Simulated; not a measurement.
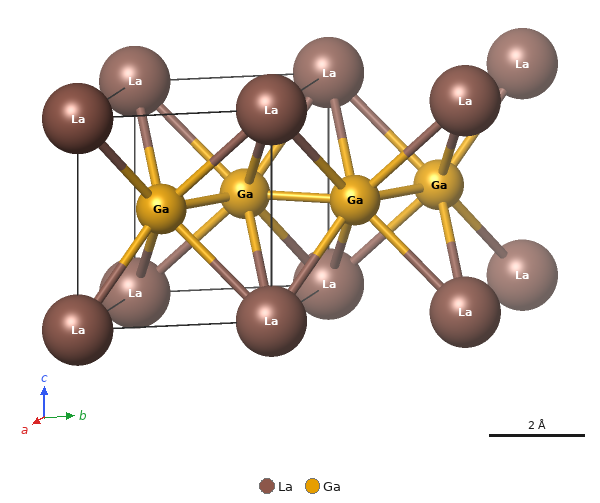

Figure 1. The structure as given in the input (ball-and-stick view of the cell of the calculation, repeated 1 × 2 × 1, seen slightly off an axis). An atom can appear more than once, as a periodic image.

**Run report: LaGa₂, single-point calculation**

System: LaGa₂ (3 atoms in the cell).
Method: DFT r2SCAN, scalar-relativistic, plane waves, PAW, no spin polarisation.

It belongs to a series of runs on one base structure; here: states of the whole zone by energy, transport at constant relaxation time.

**The input**
```yaml
crystal:
  lattice:
    - [4.2337748042, 0.0, 0.0]
    - [-2.1168874021, 3.6665565344, 0.0]
    - [0.0, 0.0, 4.5841707423]
  atoms:
    - { symbol: La, position: [0.0, 0.0, 0.0] }
    - { symbol: Ga, position: [0.3333333333, 0.6666666667, 0.5] }
    - { symbol: Ga, position: [0.6666666667, 0.3333333333, 0.5] }
basis:
  ecutwfc: 500
  ecutrho_ratio: 4
kpoints:
  mp_grid: { grid: [10, 10, 8] }
hamiltonian:
  xc: r2scan
scf:
  occupations: { method: gaussian, width: 0.05 }
output:
  forces: true
  stress: true
  eigenvalues: true
  states_by_energy: { minimum_broadening: 0.05 }
```

Machine: 4 threads of Arm Neoverse V2, 112 GiB of memory available, shared host.

Run as:
```bash
dft run input.yaml --threads 4 --pin off --max-ram 9216MiB --backend cpu --events-out ev --progress --plain --runs-dir out
```

**What the program printed**
```
Engine: dft, aarch64-unknown-linux-gnu
Pseudopotentials: kind: paw
Pseudopotential: La, paw, valence charge 11, recommended cutoff 500 eV (meta_gga), La.paw
Pseudopotential: Ga, paw, valence charge 13, recommended cutoff 500 eV (meta_gga), Ga.paw
Functional definition: r2SCAN
  parameter k0 = 0.174
  parameter k1 = 0.065
  parameter a1 = 4.9479
  exchange = r2scan_x(k0 = k0, k1 = k1, a1 = a1)
  correlation = r2scan_c
Crystal: 3 atoms, lattice volume = 71.162 Å³
Basis set: ecut = 500 eV, 1835 PW (Γ), exchange–correlation on 128×128×144 points (64 copies of the dense FFT grid, shifted against one another)
Bands: 23, of which v1, the nominal top of the filled ones, is band 19 counted from 1 (18 counted from 0)
Symmetry: 24 space group operations
Space group: P6/mmm (ITA 191), of the structure as read, at distance tolerance 4.1e-5 Å
k-points: 70 of 800
Non-local potential: La, projectors of the file, l = 0: 3, l = 1: 2, l = 2: 2, l = 3: 3
Non-local potential: Ga, projectors of the file, l = 0: 2, l = 1: 2, l = 2: 3, l = 3: 1
PAW form: soft (Blöchl's): semilocal exchange-correlation on the pseudo side does not see the compensation charge
PAW frozen core: La, regenerated for the run's functional (the file was generated under x = pbe(κ = 0.804, μ = 0.2195149727645171), c = pbe(β = 0.06672455060314922))
PAW frozen core: Ga, regenerated for the run's functional (the file was generated under x = pbe(κ = 0.804, μ = 0.2195149727645171), c = pbe(β = 0.06672455060314922))
PAW one-centre angular grid: La, 974 points (default); XC on 160 Gauss nodes
PAW one-centre angular grid: Ga, 590 points (default); XC on 160 Gauss nodes
Initial density: superposition of atomic densities (neutral atoms: chi_scale 0, normalization atom), corrected by the library's trained network
Initial wavefunctions: pseudopotential atomic-orbital guess
Functional: x = r2scan, c = r2scan; τ floored in thin density (d = 2e-4 eV/Å³)
SCF iter   1: F=—  HF=-13847.635503 eV  |F-HF|=—  |Δ(HF+E_count)|=         —  Δρ=9.87e-3  dr2=1.56e-1  dr2_τ=7.15e-3  ethr=1.77e-3  ⟨swp⟩=5.4  Hψ=6924  notcnv=0
preconditioner: auto → Kerker (q_TF=auto, 2.447 Å⁻¹)  [metal: Δε(μ)=0.032 eV  Ē_g=14.762 eV  σ=0.050 eV  W_gap=0.34  n_scr=20 (ndim 8)  ℏωp=26.0 eV  f_vac=0.000  D(μ)=1.61/eV (n_scr^D=8)]
SCF iter   2: F=—  HF=-13847.668514 eV  |F-HF|=—  |Δ(HF+E_count)|=   3.30e-2  Δρ=4.84e-3  dr2=5.72e-2  dr2_τ=3.81e-4  ethr=4.23e-4  ⟨swp⟩=3.0  Hψ=3747  notcnv=0  defer=27
SCF iter   3: F=—  HF=-13847.657038 eV  |F-HF|=—  |Δ(HF+E_count)|=   1.15e-2  Δρ=3.01e-3  dr2=1.95e-2  dr2_τ=1.37e-4  ethr=1.55e-4  ⟨swp⟩=4.3  Hψ=3415  notcnv=0  defer=27
SCF iter   4: F=—  HF=-13847.652555 eV  |F-HF|=—  |Δ(HF+E_count)|=   4.48e-3  Δρ=8.46e-4  dr2=6.73e-4  dr2_τ=1.86e-5  ethr=5.28e-5  ⟨swp⟩=4.0  Hψ=3339  notcnv=0  defer=27
SCF iter   5: F=—  HF=-13847.652627 eV  |F-HF|=—  |Δ(HF+E_count)|=   7.23e-5  Δρ=2.65e-4  dr2=1.39e-4  dr2_τ=6.42e-7  ethr=1.82e-6  ⟨swp⟩=2.1  Hψ=3199  notcnv=0  defer=27
SCF iter   6: F=—  HF=-13847.652643 eV  |F-HF|=—  |Δ(HF+E_count)|=   1.59e-5  Δρ=9.81e-5  dr2=1.86e-5  dr2_τ=1.25e-7  ethr=3.76e-7  ⟨swp⟩=2.0  Hψ=2811  notcnv=0  defer=27
SCF iter   7: F=—  HF=-13847.652638 eV  |F-HF|=—  |Δ(HF+E_count)|=   4.69e-6  Δρ=3.37e-5  dr2=1.96e-6  dr2_τ=1.55e-8  ethr=5.02e-8  ⟨swp⟩=2.0  Hψ=2883  notcnv=0  defer=27
SCF iter   8: F=—  HF=-13847.652639 eV  |F-HF|=—  |Δ(HF+E_count)|=   9.95e-7  Δρ=1.12e-5  dr2=1.67e-7  dr2_τ=9.23e-10  ethr=5.30e-9  ⟨swp⟩=2.0  Hψ=2807  notcnv=0  defer=27
SCF iter   9: F=-13847.652639 eV  HF=-13847.652639 eV  |F-HF|=2.46e-9  |Δ(HF+E_count)|=   3.67e-8  Δρ=3.22e-6  dr2=9.92e-9  dr2_τ=5.54e-11  ethr=2.70e-10  ⟨swp⟩=7.6  Hψ=7746  notcnv=0
SCF 1 converged in 9 iterations: F = -13847.652639 eV  dr2 = 9.92e-9
  greatest PAW one-centre occupation: 0.993 electrons in one spin orbital (limit 2), on the Ga atom at site 2 (counted from 0), in its partial waves of l = 2
NSCF: frozen V_eff on 8 k-points
SCF converged after 9 iterations
Free energy (F): -13847.652639 eV
Harris-Foulkes:  -13847.652639 eV  (|F-HF|=2.46e-9)
Internal energy: -13847.650492 eV  (E = F + TS)
E sigma→0 (E₀):  -13847.651566 eV
Entropy (-TS):   -0.002147 eV (-0.716 meV/atom)
Fermi energy:    10.528539 eV
--- Per-component energies (eV) ---
  E_band       = -105.074250
  E_kinetic    = 423.096232
  E_local      = -4438.278612  (includes V_loc(G=0)·N_el)
  E_nonlocal   = 941.251767
  E_hartree    = 2068.690827
  E_xc         = -258.757613
  E_vxc        = -282.177338  (∫ρ·V_xc dr)
  E_paw        = -9438.487072  (= ΣΔE_a)
  E_vpaw       = -901.101779  (= ΣTr[D̂ρ^β])
  E_aug_tail   = -0.000092  (compensation charges beyond the density's cutoff)
  E_vtau       = 14.752262  (kinetic-family band-sum trace: ∫τ·v_τ [+ j·A + Jᵃ·Aᵃ] dr)
  E_ewald      = -3143.928302
  E_core_change = -1.237627  (= ΣΔE_core)
  E_smearing   = -0.002147  (= −TS)
  E_closure    = 0.000000  (closes the sum)
  Σ components = -13847.652639   (vs F -13847.652639, Δ=0.00e0)
--- Forces (eV/Å), atoms counted from 1 ---
  atom   1  La    -0.00000000    -0.00000000     0.00000000
  atom   2  Ga     0.00000000    -0.00000000     0.00000000
  atom   3  Ga     0.00000000     0.00000000     0.00000000
  max |Σ_I F_I| component: 1.85e-17 eV/Å
--- Stress (GPa, compression-positive) ---
        2.370746       0.000000       0.000000
        0.000000       2.370746       0.000000
        0.000000       0.000000      -1.492703
  P = ⅓ Tr σ = 1.0829 GPa (10.829 kbar)
--- Band table (eV; the first three rows and the last of 70) ---
  k-point 0: bands = ["-23.2195", "-6.5390", "-6.2922", "-6.2922", "-4.4209", "-4.3332", "-4.3332", "-4.2992", "-4.2992", "-4.1295", "-4.1295", "-4.0286", "-4.0286", "-3.9819", "0.9818", "10.0402", "10.0772", "10.0772", "10.3127", "11.4693", "12.6903", "12.6903", "12.9027"]
  k-point 1: bands = ["-23.2184", "-6.5779", "-6.2900", "-6.2900", "-4.4183", "-4.3332", "-4.3332", "-4.2998", "-4.2998", "-4.1337", "-4.1337", "-4.0243", "-4.0243", "-3.9809", "1.1151", "9.1296", "10.1685", "10.1685", "11.0683", "11.5502", "12.6174", "12.6174", "12.8842"]
  k-point 2: bands = ["-23.2157", "-6.6689", "-6.2848", "-6.2848", "-4.4122", "-4.3331", "-4.3331", "-4.3015", "-4.3015", "-4.1430", "-4.1430", "-4.0153", "-4.0153", "-3.9784", "1.4590", "8.0764", "10.4268", "10.4268", "11.7843", "11.8361", "12.3449", "12.3449", "12.8091"]
  k-point 69: bands = ["-23.1766", "-6.6285", "-6.5901", "-6.5201", "-4.5878", "-4.4129", "-4.3872", "-4.3501", "-4.1594", "-4.1248", "-4.0144", "-4.0014", "-3.9802", "-3.8034", "3.5818", "4.3874", "8.4021", "9.8538", "9.8956", "12.7783", "12.9012", "12.9031", "12.9373"]
```

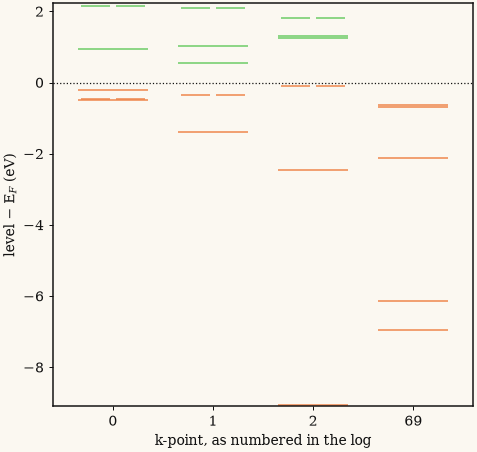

Figure 2. Kohn–Sham levels near the Fermi level (dotted) at the few k-points that the log prints; levels within 0.02 eV of each other stand side by side. The system is metallic on the full mesh.

**Results in brief**

```csv
quantity,value
outcome,converged
space group (tolerance 0.01 Å),P6/mmm (191)
electrons treated,37
free energy,−13847.6526 eV
Fermi energy,10.529 eV
gap on the k-point mesh,none (metallic)
pressure,1.08 GPa
largest force (length of the vector),under 0.001 eV/Å
wall time,1.9 min (CPU time 6.6 min)
peak memory,1.2 GiB
```
